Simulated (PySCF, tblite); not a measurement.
# C4H15NOSi3: geometry, infrared bands and NMR shifts, part 2 of 2

tblite 0.8.0 and PySCF 2.14.0. Atoms count from 0. The steps go on from the part before.

## Step 4: Shielding tensors: PBE0/pcSseg-1

What the job is given:

```
{"job": {"kind": "nmr", "xc": "PBE0", "basis": "pcSseg-1"}, "charge": 0, "multiplicity": 1}
C      3.062782     1.651501     0.234749
C      2.112574     0.739246     0.356155
Si     1.662101    -0.523409    -0.966551
N      0.132224    -1.281842    -0.576059
Si    -0.043131    -2.938362    -0.099090
Si    -1.285500    -0.290743    -0.570090
C     -2.237888    -0.363365     1.070940
O     -0.628300     1.170974    -0.849334
C     -1.298577     2.388864    -0.920340
H      3.665453     1.719879    -0.656474
H      3.289764     2.370973     1.008367
H      1.534327     0.720021     1.272682
H      2.649855    -1.610764    -0.977133
H      1.575133     0.079480    -2.298946
H     -0.049936    -3.051230     1.365232
H     -1.322963    -3.417763    -0.622819
H      1.070584    -3.693248    -0.664678
H     -2.182642    -0.663660    -1.676892
H     -1.618765    -0.042686     1.905462
H     -2.569250    -1.374958     1.280668
H     -3.118859     0.273137     1.050130
H     -1.879933     2.572255    -0.013447
H     -0.553365     3.176797    -1.034901
H     -1.977423     2.408668    -1.776610
```

With the program's defaults for keys left out, this is: GIAO PBE0/pcSseg-1 NMR shielding, non-relativistic, gas phase.

Standard output:

```text
coarse grid: 20664 points
cycle   1  E = -1159.0063867956  dE =  7.810e-01  |g| = 8.396e-01  |ddm| = 4.368e+00
cycle   2  E = -1158.8408479870  dE =  1.655e-01  |g| = 1.233e+00  |ddm| = 1.826e+00
cycle   3  E = -1159.1444019310  dE = -3.036e-01  |g| = 1.436e-01  |ddm| = 1.289e+00
cycle   4  E = -1159.1485028296  dE = -4.101e-03  |g| = 4.497e-02  |ddm| = 1.522e-01
cycle   5  E = -1159.1489721671  dE = -4.693e-04  |g| = 1.433e-02  |ddm| = 4.449e-02
cycle   6  E = -1159.1490160673  dE = -4.390e-05  |g| = 5.307e-03  |ddm| = 1.342e-02
cycle   7  E = -1159.1490231800  dE = -7.113e-06  |g| = 6.646e-04  |ddm| = 5.029e-03
final grid: 183392 points
cycle   8  E = -1159.2081326469  dE = -2.989e-05  |g| = 1.171e-02  |ddm| = 2.736e-02
cycle   9  E = -1159.2081102505  dE =  2.240e-05  |g| = 1.606e-02  |ddm| = 1.956e-02
cycle  10  E = -1159.2081607191  dE = -5.047e-05  |g| = 1.724e-03  |ddm| = 1.184e-02
cycle  11  E = -1159.2081613442  dE = -6.251e-07  |g| = 1.801e-04  |ddm| = 1.619e-03
cycle  12  E = -1159.2081613506  dE = -6.438e-09  |g| = 5.987e-05  |ddm| = 2.218e-04
cycle  13  E = -1159.2081613513  dE = -6.748e-10  |g| = 3.136e-05  |ddm| = 9.686e-05
converged SCF energy = -1159.2081613513

GIAO shielding tensors (ppm)
atom      isotropic    diamagn.    paramagn.     s11        s22        s33       span
  0 C       50.874     253.340    -202.466    -75.258     57.627    170.253    245.511
  1 C       37.336     263.813    -226.477    -83.516     36.285    159.237    242.753
  2 Si     384.780     882.554    -497.774    343.596    365.505    445.238    101.642
  3 N      254.151     335.917     -81.766    228.183    253.890    280.381     52.199
  4 Si     405.747     880.984    -475.237    361.851    386.597    468.793    106.942
  5 Si     358.309     884.997    -526.688    317.005    364.933    392.987     75.982
  6 C      186.646     259.115     -72.469    175.238    187.036    197.663     22.425
  7 O      309.325     406.014     -96.688    263.261    319.365    345.350     82.088
  8 C      136.093     241.205    -105.112    109.035    113.340    185.906     76.871
  9 H       25.890      30.617      -4.727     21.935     25.305     30.429      8.495
 10 H       25.425      30.197      -4.772     21.699     24.875     29.702      8.003
 11 H       25.285      36.961     -11.677     20.684     25.478     29.692      9.008
 12 H       26.749      30.882      -4.133     22.787     26.336     31.124      8.338
 13 H       26.539      31.380      -4.840     23.503     24.845     31.270      7.767
 14 H       27.002      30.712      -3.710     23.090     25.227     32.688      9.598
 15 H       27.081      29.562      -2.481     23.692     25.241     32.309      8.617
 16 H       27.010      29.518      -2.509     23.180     25.550     32.299      9.119
 17 H       26.415      31.635      -5.220     23.548     24.044     31.654      8.106
 18 H       31.591      35.635      -4.044     27.734     29.282     37.755     10.021
 19 H       31.354      32.138      -0.784     26.720     30.008     37.335     10.616
 20 H       31.349      31.430      -0.081     26.879     28.990     38.179     11.300
 21 H       28.152      30.211      -2.059     23.195     26.599     34.662     11.467
 22 H       27.779      29.552      -1.773     22.964     26.087     34.286     11.322
 23 H       28.011      28.131      -0.120     23.711     25.142     35.180     11.468
```

It took 2.4 min on 1 thread of Arm Neoverse N1, shared host; peak memory 1.2 GiB.

Shifts follow as δ = σ(reference) − σ, with reference shieldings (ppm) from runs at the same level and on the same kind of geometry: ¹H TMS 31.72, ¹³C TMS 186.9, ²⁹Si TMS 349.2, ¹⁵N NH3 267.7, ¹⁷O H2O 336.1. The references are single molecules in the gas phase, so shifts against H2O, NH3, PH3, H3PO4 or CFCl3 are not on the usual liquid scales and can be off by tens of ppm. Atoms listed in one row are averaged.

| atoms | environment | σ (ppm) | δ (ppm) | δ scaled to CDCl3 |
| --- | --- | --- | --- | --- |
| C1 | alkene CH | 37.3 | 149.6 | 144.1 |
| C0 | terminal =CH2 carbon | 50.9 | 136.1 | 130.9 |
| C8 | methyl carbon bonded to O | 136.1 | 50.8 | 47.7 |
| C6 | methyl carbon bonded to Si | 186.6 | 0.3 | -1.6 |
| H11 | hydrogen on an alkene CH | 25.28 | 6.43 | 6.17 |
| H10 | hydrogen on a terminal =CH2 carbon | 25.43 | 6.29 | 6.04 |
| H9 | hydrogen on a terminal =CH2 carbon | 25.89 | 5.83 | 5.60 |
| H17 | hydrogen on a silicon bonded to C, N, O | 26.42 | 5.30 | – |
| H13 | hydrogen on a silicon bonded to C, N | 26.54 | 5.18 | – |
| H12 | hydrogen on a silicon bonded to C, N | 26.75 | 4.97 | – |
| H14, H15, H16 | hydrogen on a silicon bonded to N | 27.03 | 4.69 | – |
| H21, H22, H23 | hydrogen on a methyl carbon bonded to O | 27.98 | 3.74 | 3.63 |
| H18, H19, H20 | hydrogen on a methyl carbon bonded to Si | 31.43 | 0.29 | 0.37 |
| Si5 | silicon bonded to C, N, O, H | 358.3 | -9.2 | – |
| Si2 | silicon bonded to C, N, 2 H | 384.8 | -35.6 | – |
| Si4 | silicon bonded to N, 3 H | 405.7 | -56.6 | – |
| N3 | nitrogen bonded to 3 Si | 254.2 | 13.6 | – |
| O7 | oxygen bonded to C, Si | 309.3 | 26.8 | – |

The scaled column applies a straight-line fit of computed shieldings to shifts measured in CDCl3 (root-mean-square error 0.16 ppm for H, 1.9 ppm for C).

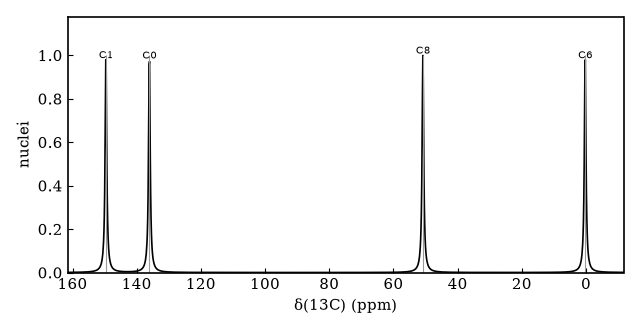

¹³C lines at the computed shifts, without couplings. Lines are broadened to a width of 0.60 ppm (Lorentzian).

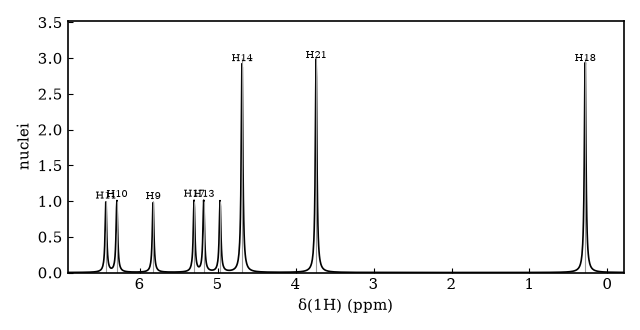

¹H lines at the computed shifts, without couplings. Lines are broadened to a width of 0.02 ppm (Lorentzian).

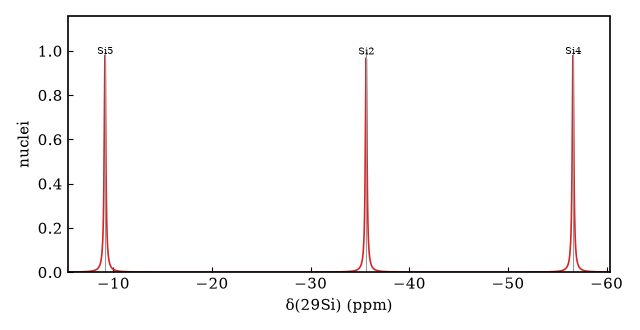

²⁹Si lines at the computed shifts, without couplings. Lines are broadened to a width of 0.19 ppm (Lorentzian).

Charges from the same density, by scheme (e):

| atoms | Mulliken | IAO | Hirshfeld | ESP fit |
| --- | --- | --- | --- | --- |
| C0 | -0.17 | -0.29 | -0.09 | -0.42 |
| C1 | -0.48 | -0.42 | -0.14 | -0.24 |
| Si2 | 0.88 | 0.89 | 0.36 | 0.56 |
| N3 | -1.10 | -1.04 | -0.35 | -0.67 |
| Si4 | 0.62 | 0.74 | 0.34 | 0.47 |
| Si5 | 1.08 | 1.24 | 0.44 | 0.91 |
| C6 | -0.67 | -0.76 | -0.22 | -0.71 |
| O7 | -0.66 | -0.63 | -0.20 | -0.28 |
| C8 | 0.00 | -0.20 | -0.03 | -0.30 |

ESP fit charges:

C0 -0.42; C1 -0.24; Si2 0.56; N3 -0.67; Si4 0.47; Si5 0.91; C6 -0.71; O7 -0.28; C8 -0.30; H9 0.18; H10 0.18; H11 0.15; H12 -0.12; H13 -0.12; H14 -0.11; H15 -0.11; H16 -0.08; H17 -0.19; H18 0.17; H19 0.17; H20 0.17; H21 0.13; H22 0.15; H23 0.12

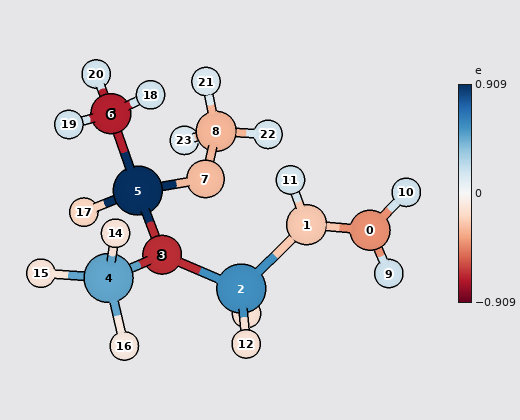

ESP fit charges, as colours on the atoms.

Mayer bond orders: C0–C1 2.01, C1–Si2 0.86, Si2–N3 0.84, N3–Si4 0.92, N3–Si5 0.90, Si5–C6 0.92, Si5–O7 0.93, O7–C8 0.91.

The fields below are evaluated on a grid from the run's orbitals.

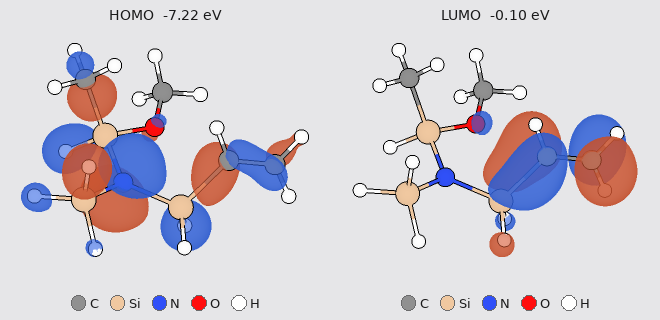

PBE0/pcSseg-1 orbitals near the gap, drawn at the value that encloses 70 % of each; the two colours are the two signs.

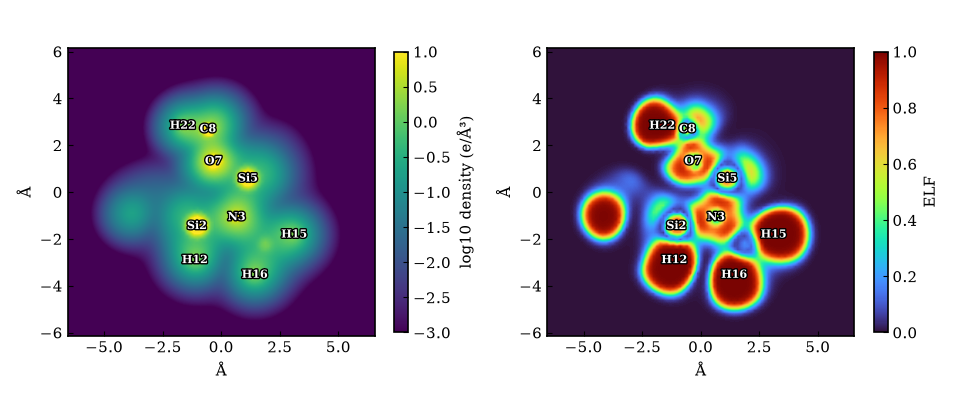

Density (left) and ELF (right) in a plane through or near 9 of the atoms.

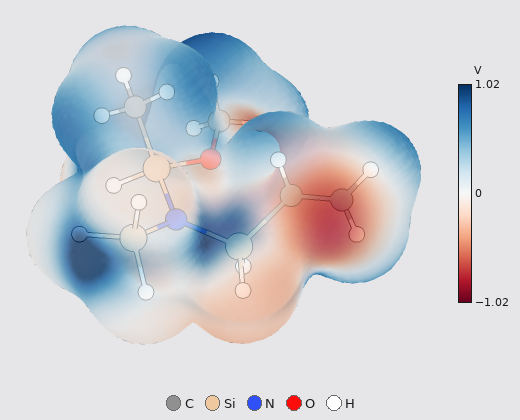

Electrostatic potential on the surface of density 0.002 e/bohr³; red is low, blue high. It runs from -0.87 V near O7 to 1.02 V near H21.

## Step 5: Outcome

The summary covers parts 1 to 2.

| quantity | value |
| --- | --- |
| strongest single infrared mode (GFN2-xTB) | 982 cm⁻¹, 632 km/mol |
| zero-point energy (GFN2-xTB) | 109.5 kcal/mol |
| ¹³C shifts against TMS (PBE0/pcSseg-1) | 149.6, 136.1, 50.8, 0.3 ppm |
| ¹H shifts against TMS (PBE0/pcSseg-1, means over atoms taken as alike) | 6.43, 6.29, 5.83, 5.30, 5.18, 4.97, 4.69, 3.74, 0.29 ppm |
| ²⁹Si shifts against TMS (PBE0/pcSseg-1) | -9.2, -35.6, -56.6 ppm |
| ¹⁵N shifts against NH3 (PBE0/pcSseg-1) | 13.6 ppm |
| ¹⁷O shifts against H2O (PBE0/pcSseg-1) | 26.8 ppm |
| surface potential, least and greatest | -0.87 V and 1.02 V |

In words: Over 249 steps the energy fell by 1.324 eV; of the close pairs, Si5–O7 changed most, 1.716 to 1.627 Å. No mode is imaginary among the 66: a minimum at this level. The strongest single mode, at 982 cm⁻¹, moves mainly N3. Unscaled tight-binding wavenumbers are off by several per cent, some by more. Its intensities can rank the bands wrongly. C1 (alkene CH) lies farthest downfield among carbon, at 149.6 ppm; as expected for a trigonal carbon in a double bond. The most deshielded hydrogen is H11 (hydrogen on an alkene CH), at 6.43 ppm: olefinic region.
